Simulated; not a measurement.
```sh
dft run in.yaml --threads 2 --pin off --events-out ev --progress --plain --max-ram 4352MiB
```

```yaml
crystal:
  periodic: [false, false, false]
  atoms:
    - {symbol: B, position_ang: [-1.093348, 0.846671, -1.471538]}
    - {symbol: Al, position_ang: [0.366697, 0.787739, 0.062438]}
    - {symbol: N, position_ang: [0.543543, -1.004950, 0.959482]}
    - {symbol: H, position_ang: [-0.803576, 0.589737, -2.599247]}
    - {symbol: H, position_ang: [-2.222852, 1.139402, -1.225853]}
    - {symbol: H, position_ang: [1.423265, 1.670571, 0.813274]}
    - {symbol: H, position_ang: [1.517039, -1.315141, 0.969234]}
    - {symbol: H, position_ang: [-0.002125, -1.762131, 0.549015]}
    - {symbol: H, position_ang: [0.271347, -0.951899, 1.943196]}
basis:
  gaussian: {orbitals: def2-TZVPP}
total_charge: 1
correlation: {method: ccsd_t}
```

Describe the molecule in this file.

The species is AlBH6N(+). SMILES: `[BH2][AlH][NH3+]`. Among its groups: B–H bond. Coordination: 1 B trigonal planar; 1 Al trigonal planar; 1 N tetrahedral.

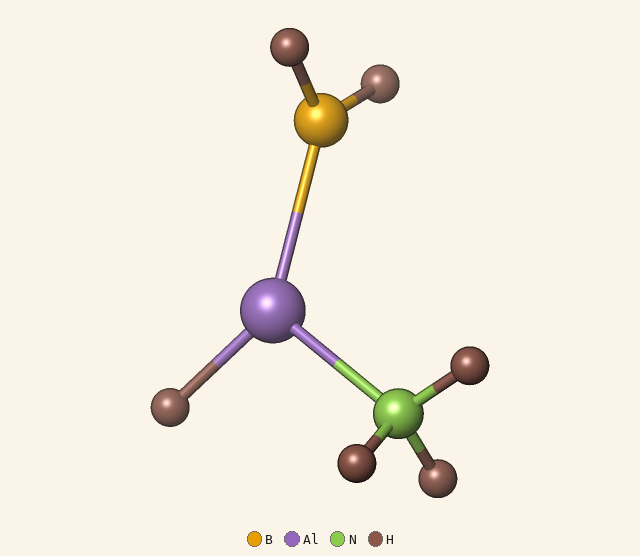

Cost: the CCSD(T)/def2-TZVPP run behind this (9 atoms in its input) needed 32 s (wall time) on 2 threads of Arm Neoverse V1. The host was shared, and the program was a development build.
